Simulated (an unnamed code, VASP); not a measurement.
## Cross-check of Y between VASP and the unnamed code

Aim: how closely do two programs agree when they are given the same cell, functional and k mesh? The cell is taken from a series of runs on this material, whose earlier steps may have relaxed or scaled it; both programs get it as it stands.

Program: the unnamed code. Level of theory: plane waves, with VASP 6.6.1 beside it; relaxation of cell and atoms at LDA. Results are calculated unless marked as measured.

## Step 1: Set-up

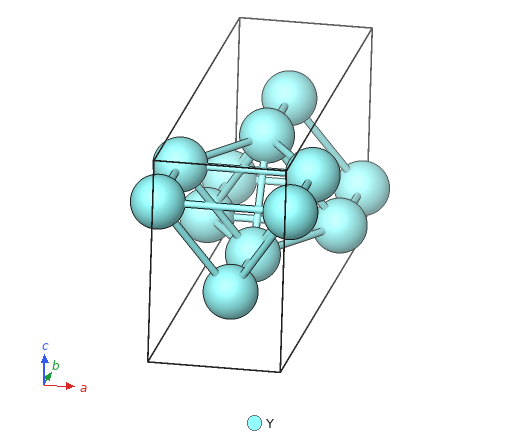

The starting structure, seen slightly off an axis (yttrium teal). This picture shows the conventional cell, with its axes. Some periodic images of atoms are drawn too.

As a file:

```
Y
1.0
     1.71721   -6.41033    0.00000
     1.71721    6.41033    0.00000
     0.00000    0.00000    5.38128
Y
4
Direct
  0.67539 0.32461 0.75000
  0.32461 0.67539 0.25000
  0.93590 0.06410 0.75000
  0.06410 0.93590 0.25000
```

## Step 2: VASP: relaxation of cell and atoms, LDA

The relaxed volume is the usual yardstick between codes: its relative difference is about their pressure difference at one cell divided by the bulk modulus.

Lines of VASP's logs that name or quote its potential files are left out.

Contents of INCAR:

```
SYSTEM = Y
PREC = Accurate
ENCUT = 500
EDIFF = 1E-07
NELM = 120
ISMEAR = 1
SIGMA = 0.2
LREAL = .FALSE.
ALGO = Normal
GGA = PW92
NBANDS = 28
LASPH = .TRUE.
LORBIT = 11
LWAVE = .FALSE.
LCHARG = .FALSE.
ISIF = 3
IBRION = 2
NSW = 80
EDIFFG = -0.005
GGA_COMPAT = .FALSE.
NELMIN = 4
KPAR = 2
```

Contents of POSCAR:

```
Y
1.0
    1.7172090000     -6.4103340000      0.0000000000
    1.7172090000      6.4103340000      0.0000000000
    0.0000000000      0.0000000000      5.3812770000
Y
4
Direct
    0.6753947610      0.3246052390      0.7500000000
    0.3246052390      0.6753947610      0.2500000000
    0.9358962419      0.0641037581      0.7500000000
    0.0641037581      0.9358962419      0.2500000000
```

Contents of KPOINTS:

```
Automatic mesh
0
Gamma
12 12 8
0 0 0
```

Potentials, in the order of the species: Y_sv (LDA family, release 64).

The run is started by

```console
$ mpirun -np 2 vasp_std
```

Numbers of over 12 decimals in the logs are rounded to 6 here.

The log of the run:

```text
[banner, memory and clock lines left out]
running    2 mpi-ranks, on    1 nodes
 distrk:  each k-point on    1 cores,    2 groups
 distr:  one band on    1 cores,    1 groups

 POSCAR found type information on POSCAR Y
 POSCAR found :  1 types and       4 ions
|                                                                             |
|               ----> ADVICE to this user running VASP <----                  |
|                                                                             |
|     You enforced a specific xc type in the INCAR file but a different       |
|     [... a line on the potential file left out ...]
|     I HOPE YOU KNOW WHAT YOU ARE DOING!                                     |
|                                                                             |

 LDA part: xc-table for (Slater(with rela. corr.)+PW92), standard interpolation
 POSCAR, INCAR and KPOINTS ok, starting setup
 FFT: planning ... GRIDC
 FFT: planning ... GRID_SOFT
 FFT: planning ... GRID
 WAVECAR not read
 entering main loop
       N       E                     dE             d eps       ncg     rms          rms(c)
DAV:   1     0.231982697150E+03    0.23198E+03   -0.21923E+04 12040   0.147E+03
DAV:   2    -0.278351002238E+01   -0.23477E+03   -0.22929E+03 13392   0.356E+02
DAV:   3    -0.268011232642E+02   -0.24018E+02   -0.23282E+02 19912   0.605E+01
DAV:   4    -0.283787537562E+02   -0.15776E+01   -0.15681E+01 17180   0.160E+01
DAV:   5    -0.284270809162E+02   -0.48327E-01   -0.48266E-01 17176   0.257E+00    0.489E+01
DAV:   6    -0.277410753861E+02    0.68601E+00   -0.13214E+00 13756   0.594E+00    0.295E+01
DAV:   7    -0.276352657871E+02    0.10581E+00   -0.14845E+00 14984   0.609E+00    0.364E+00
DAV:   8    -0.276255894101E+02    0.96764E-02   -0.30621E-01 15684   0.253E+00    0.156E+00
DAV:   9    -0.276174069437E+02    0.81825E-02   -0.60298E-02 14532   0.145E+00    0.441E-01
DAV:  10    -0.276175615012E+02   -0.15456E-03   -0.48076E-03 16404   0.392E-01    0.140E-01
DAV:  11    -0.276175806914E+02   -0.19190E-04   -0.26899E-04 16280   0.976E-02    0.527E-02
DAV:  12    -0.276175807206E+02   -0.29248E-07   -0.28171E-05 16500   0.389E-02    0.134E-02
DAV:  13    -0.276175804799E+02    0.24067E-06   -0.29965E-06 17380   0.910E-03    0.548E-03
DAV:  14    -0.276175804319E+02    0.48005E-07   -0.30215E-07 10680   0.244E-03
   1 F= -.27617580E+02 E0= -.27617671E+02  d E =-.276176E+02
[...]
2 F= -.27617764E+02 E0= -.27617892E+02  d E =-.183439E-03
[...]
3 F= -.27617774E+02 E0= -.27617896E+02  d E =-.193288E-03
[...]
4 F= -.27617774E+02 E0= -.27617896E+02  d E =-.193167E-03
[...]
5 F= -.27617782E+02 E0= -.27617909E+02  d E =-.811936E-05
 ZBRENT: can't locate minimum, use default step
 trial-energy change:   -0.000008  1 .order   -0.000008   -0.000009   -0.000007
 step:   3.8651(harm=  4.0890)  dis= 0.00159  next Energy=   -27.617793 (dE=-0.197E-04)
 bond charge predicted
       N       E                     dE             d eps       ncg     rms          rms(c)
DAV:   1    -0.276178007049E+02   -0.18916E-04   -0.98660E-03 12096   0.675E-01    0.451E-02
DAV:   2    -0.276178071195E+02   -0.64146E-05   -0.54152E-04 14332   0.132E-01    0.287E-02
DAV:   3    -0.276177931746E+02    0.13945E-04   -0.38780E-05 15688   0.376E-02    0.220E-02
DAV:   4    -0.276177911722E+02    0.20024E-05   -0.45457E-06 15268   0.131E-02    0.133E-02
DAV:   5    -0.276177905729E+02    0.59930E-06   -0.17458E-06 15184   0.710E-03    0.556E-03
DAV:   6    -0.276177905240E+02    0.48846E-07   -0.37807E-07 12064   0.343E-03
   6 F= -.27617791E+02 E0= -.27617931E+02  d E =-.169253E-04
 curvature:  -2.08 expect dE=-0.968E-05 dE for cont linesearch -0.257E-06
 trial: gam= 0.58238 g(F)=  0.954E-06 g(S)=  0.369E-05 ort =-0.110E-05 (trialstep = 0.155E+01)
 search vector abs. value=  0.671E-05
 reached required accuracy - stopping structural energy minimisation
```

OUTCAR, selected parts (step 2):

```text
ion  position               nearest neighbor table
   1  0.675  0.325  0.750-   3 3.34   4 3.50   4 3.50   4 3.50   4 3.50   3 3.52   3 3.52   2 3.72
                             2 3.72   2 3.72   2 3.72
   2  0.325  0.675  0.250-   4 3.34   3 3.50   3 3.50   3 3.50   3 3.50   4 3.52   4 3.52   1 3.72
                             1 3.72   1 3.72   1 3.72
   3  0.936  0.064  0.750-   4 3.15   4 3.15   1 3.34   2 3.50   2 3.50   2 3.50   2 3.50   1 3.52
                             1 3.52
   4  0.064  0.936  0.250-   3 3.15   3 3.15   2 3.34   1 3.50   1 3.50   1 3.50   1 3.50   2 3.52
                             2 3.52

  LATTYP: Found a base centered orthorhombic cell.
 ALAT       =     3.4344180000
 B/A-ratio  =     3.7329958089
 C/A-ratio  =     1.5668672247

 Subroutine GETGRP returns: Found  8 space group operations
 (whereof  4 operations were pure point group operations)

The static configuration has the point symmetry C_2h.
 The point group associated with its full space group is D_2h.

 Found    215 irreducible k-points:

   k-points           NKPTS =    215   k-points in BZ     NKDIM =    215   number of bands    NBANDS=     28

   dimension x,y,z NGX =    48 NGY =   48 NGZ =   40
   dimension x,y,z NGXF=    96 NGYF=   96 NGZF=   80

   ENCUT  =  500.0 eV  36.75 Ry    6.06 a.u.  12.10 12.10  9.81*2*pi/ulx,y,z

   NELECT =      44.0000    total number of electrons

 k-points in reciprocal lattice and weights: Automatic mesh
   0.00000000  0.00000000  0.00000000       0.001
   0.08333333  0.00000000  0.00000000       0.003
   0.16666667  0.00000000  0.00000000       0.003
   0.25000000  0.00000000  0.00000000       0.003
   0.33333333  0.00000000  0.00000000       0.003
   0.41666667 -0.00000000  0.00000000       0.003
   0.50000000  0.00000000  0.00000000       0.002
   0.08333333  0.08333333  0.00000000       0.002
   0.16666667  0.08333333  0.00000000       0.003
[...]
-0.41666667  0.41666667  0.50000000       0.002
   0.50000000  0.50000000  0.50000000       0.001

 average (electrostatic) potential at core
       1 -36.9518       2 -36.9518       3 -36.8359       4 -36.8359

 E-fermi :   3.3246

 k-point     1 :       0.0000    0.0000    0.0000
  band No.  band energies     occupation
    ...
     18       1.3685      2.00000
     19       2.0018      2.00000
     20       2.1690      2.00000
     21       3.0124      2.04975
     22       3.3688      0.63629
     23       3.4962     -0.00677
     24       3.8639     -0.00092
     25       4.9598     -0.00000
     26       4.9929     -0.00000
     27       5.1625     -0.00000
    ...

 k-point     2 :       0.0833    0.0000    0.0000
  band No.  band energies     occupation
    ...
     18       1.4945      2.00000
     19       2.0156      2.00000
     20       2.3575      2.00000
     21       2.9713      2.03149
     22       3.2856      1.32342
     23       3.5574     -0.06967
     24       3.8015     -0.00382
     25       4.6648     -0.00000
     26       5.0100     -0.00000
     27       5.2740     -0.00000
    ...

 k-point     3 :       0.1667    0.0000    0.0000
  band No.  band energies     occupation
    ...
     18       1.8352      2.00000
     19       2.0757      2.00000
     20       2.7112      2.00013
     21       2.8409      2.00330
     22       3.1206      2.05415
     23       3.6243     -0.05542
     24       3.7117     -0.01958
     25       4.1126     -0.00000
     26       5.0894     -0.00000
     27       5.4668     -0.00000
    ...

  Total        0.0144368     -0.0096495     -0.0021076      0.0000000      0.0000000      0.0000000
  in kB        0.1959027     -0.1309399     -0.0285997      0.0000000      0.0000000      0.0000000
  external PRESSURE =       0.0121210 kB  Pullay stress =       0.0000000 kB

  energy-cutoff  :      500.00
  volume of cell :      118.07
      direct lattice vectors                 reciprocal lattice vectors
     1.714336460 -6.406532153  0.000000000     0.291658033 -0.078045343 -0.000000000
     1.714336460  6.406532153 -0.000000000     0.291658033  0.078045343  0.000000000
     0.000000000 -0.000000000  5.375180239     0.000000000  0.000000000  0.186040273

 POSITION                                       TOTAL-FORCE (eV/Angst)
 -----------------------------------------------------------------------------------
      1.71434     -2.24646      4.03139         0.000000      0.003036     -0.000000
      1.71434      2.24646      1.34380         0.000000     -0.003036      0.000000
      1.71434     -5.58329      4.03139         0.000000      0.000818     -0.000000
      1.71434      5.58329      1.34380         0.000000     -0.000818      0.000000
 -----------------------------------------------------------------------------------
    total drift:                                0.000000      0.000000      0.000000

  FREE ENERGIE OF THE ION-ELECTRON SYSTEM (eV)
  ---------------------------------------------------
  free  energy   TOTEN  =       -27.6177905240 eV

  energy  without entropy=      -27.6182109033  energy(sigma->0) =      -27.61793065

 reached required accuracy - stopping structural energy minimisation

 total charge
# of ion       s       p       d       f       tot
--------------------------------------------------
    1        2.294   6.245   1.012   0.009   9.561
    2        2.294   6.245   1.012   0.009   9.561
    3        2.311   6.236   1.107   0.010   9.664
    4        2.311   6.236   1.107   0.010   9.664
--------------------------------------------------
tot          9.211  24.962   4.238   0.039  38.450

[... 3 further parts left out ...]
```

CONTCAR:

```
Y
   1.00000000000000
     1.7143364600322137   -6.4065321531204695    0.0000000000000000
     1.7143364600322137    6.4065321531204695   -0.0000000000000000
     0.0000000000000000   -0.0000000000000000    5.3751802392074755
  Y
     4
Direct
     0.6753259775170684    0.3246740224829317    0.7500000000000000
     0.3246740224829317    0.6753259775170684    0.2500000000000000
     0.9357496211014292    0.0642503788985708    0.7500000000000000
     0.0642503788985708    0.9357496211014292    0.2500000000000000
```

## Step 3: unnamed code: relaxation of cell and atoms, LDA

The unnamed code runs on its PAW soft_1 files.

The same cell, functional (in two slightly different forms), mesh and smearing now go to the unnamed code, which takes its cutoff from its data sets.

Contents of input.yaml:

```yaml
crystal:
  lattice:
    - [1.7172090739, -6.4103338685, 0.0]
    - [1.7172090739, 6.4103338685, 0.0]
    - [0.0, 0.0, 5.3812770585]
  atoms:
    - { symbol: "Y", position: [0.6753947793, 0.3246052207, 0.75] }
    - { symbol: "Y", position: [0.3246052207, 0.6753947793, 0.25] }
    - { symbol: "Y", position: [0.9358962328, 0.0641037672, 0.75] }
    - { symbol: "Y", position: [0.0641037672, 0.9358962328, 0.25] }
kpoints:
  mp_grid: { grid: [12, 12, 8] }
hamiltonian:
  xc: lda
  pseudopotentials: { kind: paw, paw: { folder: soft_1 }, xc_functional: pbe }
scf:
  occupations: { method: methfessel_paxton, width: 0.2 }
output:
  forces: true
  stress: true
  eigenvalues: true
relax:
  adjacent_minimum: "off"
  f_tol: 0.001
  max_steps: 60
  cell: { stress_tol: 0.01 }
```

The run is started by

```console
$ dft run input.yaml --threads 8 --pin off --max-ram 16384MiB --backend cpu --events-out ev --progress --plain --runs-dir out
```

The log of the run:

```text
Engine: dft, x86_64-unknown-linux-gnu
Pseudopotentials: kind: paw
Pseudopotential: Y, paw, valence charge 11, recommended cutoff 420 eV (normal), soft_1/Y.paw
Functional definition: SPW92
  exchange = slater_x
  correlation = pw_c
Crystal: 4 atoms, lattice volume = 118.473 Å³
Basis set: ecut = 420 eV, 2313 PW (Γ)
Bands: 27, of which v1, the nominal top of the filled ones, is band 22 counted from 1 (21 counted from 0)
Symmetry: 8 space group operations
Space group: Cmcm (ITA 63), of the structure as read, at distance tolerance 4.9e-5 Å
k-points: 215 of 1152
Non-local potential: Y, projectors of the file, l = 0: 3, l = 1: 2, l = 2: 2, l = 3: 1
PAW form: soft (Blöchl's): semilocal exchange-correlation on the pseudo side does not see the compensation charge
PAW frozen core: Y, regenerated for the run's functional, and the local potential with it (the file was generated under x = pbe(κ = 0.804, μ = 0.219515), c = pbe(β = 0.066725))
PAW one-centre angular grid: Y, 590 points (default); XC on 64 Gauss nodes
Initial density: superposition of atomic densities (chi_scale 0.1, normalization cell)
Initial wavefunctions: pseudopotential atomic-orbital guess
Functional: x = slater, c = lda
SCF iter   1: F=—  HF=-14982.403610 eV  |F-HF|=—  |Δ(HF+E_count)|=         —  Δρ=1.62e-2  dr2=1.12e0  ethr=3.10e-3  ⟨swp⟩=4.6  Hψ=23058  notcnv=0
preconditioner: auto → Kerker (q_TF=auto, 2.313 Å⁻¹)  [metal: Δε(μ)=0.001 eV  Ē_g=2.274 eV  σ=0.200 eV  W_gap=0.01  n_scr=26 (ndim 8)  ℏωp=11.8 eV  f_vac=0.000  D(μ)=6.40/eV (n_scr^D=62)]
SCF iter   2: F=—  HF=-14982.245683 eV  |F-HF|=—  |Δ(HF+E_count)|=   1.58e-1  S|Δr|=    0.00e0  Δρ=9.70e-3  dr2=3.09e-1  ethr=2.54e-3  ⟨swp⟩=1.1  Hψ=7536  notcnv=0
SCF iter   3: F=—  HF=-14982.172690 eV  |F-HF|=—  |Δ(HF+E_count)|=   7.30e-2  S|Δr|=    0.00e0  Δρ=1.87e-3  dr2=5.39e-3  ethr=7.02e-4  ⟨swp⟩=2.1  Hψ=7180  notcnv=0
SCF iter   4: F=—  HF=-14982.171921 eV  |F-HF|=—  |Δ(HF+E_count)|=   7.69e-4  S|Δr|=    0.00e0  Δρ=4.29e-4  dr2=2.89e-4  ethr=1.22e-5  ⟨swp⟩=2.7  Hψ=10163  notcnv=0
SCF iter   5: F=—  HF=-14982.171895 eV  |F-HF|=—  |Δ(HF+E_count)|=   2.60e-5  S|Δr|=    0.00e0  Δρ=6.19e-5  dr2=4.23e-6  ethr=6.56e-7  ⟨swp⟩=1.9  Hψ=6534  notcnv=0
SCF iter   6: F=—  HF=-14982.171939 eV  |F-HF|=—  |Δ(HF+E_count)|=   4.35e-5  S|Δr|=    0.00e0  Δρ=1.16e-5  dr2=4.21e-7  ethr=9.62e-9  ⟨swp⟩=2.1  Hψ=9276  notcnv=0
SCF iter   7: F=-14982.171939 eV  HF=-14982.171939 eV  |F-HF|=2.42e-10  |Δ(HF+E_count)|=   3.83e-8  S|Δr|=    0.00e0  Δρ=2.31e-6  dr2=6.05e-9  ethr=2.27e-10  ⟨swp⟩=6.2  Hψ=21617  notcnv=0
SCF 1 converged in 7 iterations: F = -14982.171939 eV  dr2 = 6.05e-9
  greatest PAW one-centre occupation: 0.992 electrons in one spin orbital (limit 2), on the Y atom at site 3 (counted from 0), in its partial waves of l = 0
relax step   1: F+E_penalty+E_count = -14982.17193854 eV  Δ(F+E_penalty+E_count) = +0.000e0 eV  max|allowed force component| = 8.977e-3 eV/Å  Δτ_max = 0.0000 Å  P = -0.004 GPa  Ω = 118.473 Å³  (7 SCF iters, dr2 threshold 1.00e-7 eV, accepted)
[...]
relax step   2: F+E_penalty+E_count = -14982.17197228 eV  Δ(F+E_penalty+E_count) = -3.374e-5 eV  max|allowed force component| = 2.571e-3 eV/Å  Δτ_max = 0.0029 Å  P = +0.004 GPa  Ω = 118.459 Å³  energy of the carried Pulay correction = +3.709e-7 eV  (5 SCF iters, dr2 threshold 5.04e-9 eV, accepted)
[...]
relax step   3: F+E_penalty+E_count = -14982.17197393 eV  Δ(F+E_penalty+E_count) = -1.648e-6 eV  max|allowed force component| = 2.713e-5 eV/Å  Δτ_max = 0.0004 Å  P = +0.001 GPa  Ω = 118.470 Å³  energy of the carried Pulay correction = +7.834e-8 eV  (5 SCF iters, dr2 threshold 4.13e-10 eV, accepted)
[...]
relax step   4: F+E_penalty+E_count = -14982.17197378 eV  Δ(F+E_penalty+E_count) = +1.448e-7 eV  max|allowed force component| = 2.647e-5 eV/Å  Δτ_max = 0.0000 Å  P = +0.001 GPa  Ω = 118.470 Å³  stress off target by 2.01e-3 GPa  SCF on the basis re-selected at this cell (its energy is not comparable with the rows above)  (4 SCF iters)
basis re-selected at this cell: Δ(F+E_penalty+E_count) = +1.448e-7 eV, ΔP = +0.000 GPa vs the last step (what re-selecting the basis moved, of the pressure what is left beyond the Pulay correction that the steps carried, after the strain that the cell walked since its last selection, with what the two solves' SCF thresholds leave and, on support functions, any second-order correction that the steps lacked; it is no m [...]
SCF converged after 4 iterations
Stability not checked: this state was not tested for a lower state beside it, because cold or Methfessel-Paxton smearing, or corrected tetrahedra, fill the levels in a way that the test cannot read (fill_not_monotonic; see scf.lower_state_search)
Free energy (F): -14982.171974 eV
Harris-Foulkes:  -14982.171974 eV  (|F-HF|=7.28e-12)
Internal energy: -14982.172288 eV  (E = F + TS)
E sigma→0 (E₀):  -14982.172052 eV
Entropy (-TS):   0.000315 eV (0.079 meV/atom)
Fermi energy:    10.291658 eV
Step filling:    the computed levels leave a gap of 0.0016 eV = 0.0 smearing widths at the electron count; against every level under it full and every level over it empty, smearing changes F+E_penalty+E_count by +1.009 meV and its σ→0 estimate by +0.930 meV
--- Per-component energies (eV) ---
  E_band       = -433.941583
  E_kinetic    = 1269.494215
  E_local      = -2289.630289  (includes V_loc(G=0)·N_el)
  E_nonlocal   = 124.737738
  E_hartree    = 724.712250
  E_xc         = -708.908375
  E_vxc        = -821.228847  (∫ρ·V_xc dr)
  E_paw        = -10859.530966  (= ΣΔE_a)
  E_vpaw       = -166.738990  (= ΣTr[D̂ρ^β])
  E_aug_tail   = 0.000092  (compensation charges beyond the density's cutoff)
  E_ewald      = -3244.365294
  E_core_change = 1.318341  (= ΣΔE_core)
  E_smearing   = 0.000315  (= −TS)
  E_closure    = -0.000000  (closes the sum)
  Σ components = -14982.171974   (vs F -14982.171974, Δ=0.00e0)
--- Forces (eV/Å), atoms counted from 1 ---
  atom   1  Y     -0.00000000     0.00002420     0.00000000
  atom   2  Y      0.00000000    -0.00002420    -0.00000000
  atom   3  Y      0.00000000     0.00002647    -0.00000000
  atom   4  Y     -0.00000000    -0.00002647     0.00000000
  max |Σ_I F_I| component: 0.00e0 eV/Å
--- Stress (GPa, compression-positive) ---
        0.002014       0.000000       0.000000
        0.000000       0.000384      -0.000000
        0.000000      -0.000000       0.001335
  P = ⅓ Tr σ = 0.0012 GPa (0.012 kbar)
--- Band table (eV; the first three rows and the last of 215) ---
  k-point 0: bands = [... 18 lower, 8.9749, 9.1457, 9.9799, 10.3332, 10.4772, 10.8345, 11.8949, 11.9644, ... 1 higher]
  k-point 1: bands = [... 18 lower, 8.8023, 9.0384, 10.2417, 10.2692, 10.5353, 11.0455, 11.6471, 11.9315, ... 1 higher]
  k-point 2: bands = [... 18 lower, 8.5517, 8.7744, 10.3326, 10.5946, 10.8146, 11.3341, 11.3518, 11.6867, ... 1 higher]
  k-point 214: bands = [... 18 lower, 8.0928, 8.0928, 10.3124, 10.3124, 10.7044, 10.7044, 11.2200, 11.2200, ... 1 higher]
--- Relaxed structure (3 steps of the walk, 3 accepted, 1 SCFs on fresh bases) ---
  F+E_penalty+E_count = -14982.17197378 eV   max|allowed force component| = 2.647e-5 eV/Å   (the final SCF, on the basis selected at the relaxed cell)
  cell:  # Å, volume = 118.4700 Å³
    - [1.717025, -6.411467, 0]
    - [1.717025, 6.411467, 0]
    - [0, 0, 5.380771]
  atoms:
    - { symbol: Y, position: [0.675205, 0.324795, 0.750000] }
    - { symbol: Y, position: [0.324795, 0.675205, 0.25] }
    - { symbol: Y, position: [0.935694, 0.064306, 0.750000] }
    - { symbol: Y, position: [0.064306, 0.935694, 0.25] }
```

Run time: 17 s. Hardware: 8 threads of Intel Xeon at 2.70GHz, shared host; peak memory 0.92 GiB.

The column dr2 measures how far the density is from self-consistency, as an energy; F and HF (Harris–Foulkes) agree once it is small.

## Step 4: Differences

Known differences besides the PAW data sets themselves: the cutoff is 420 eV in the unnamed code and 500 eV in VASP; the unnamed code makes its cores anew for this functional, VASP keeps those of its LDA data sets; the unnamed code adds a Pulay correction to the stress that steers its cell, VASP none. Total energies have different zeros and are not compared.

The two programs side by side:

```csv
quantity,unnamed code,VASP,difference
volume (Å³),118.47,118.07,+0.34 %
"edge a after relaxation, in the typed setting (Å)",6.637,6.632,+0.08 %
"edge c after relaxation, in the typed setting (Å)",5.381,5.375,+0.10 %
```

## Step 5: What came out

```
difference in volume (relaxation of cell and atoms, LDA) : 0.34 %
```

What this shows: The difference in volume is 0.34 % (relaxation of cell and atoms, LDA), within the 1.2 % picked in this series as the mark of a large difference, as far as the stopping tolerances let one tell. Differences of this kind measure data sets and numerical settings, not the functional's error against experiment.

[Lines on the potential files, build, host, timing and source positions are cut from VASP's logs without a mark.]

[Logs are printed without paths, hosts, clocks, repeated set-up lines and the standing remarks that a program may print on its own settings, such as how far it seeks lower states.]

[Hosts, paths, dates, database ids (printed as entryN), source tags and the programs' standing remarks are cut or masked in the printed files.]
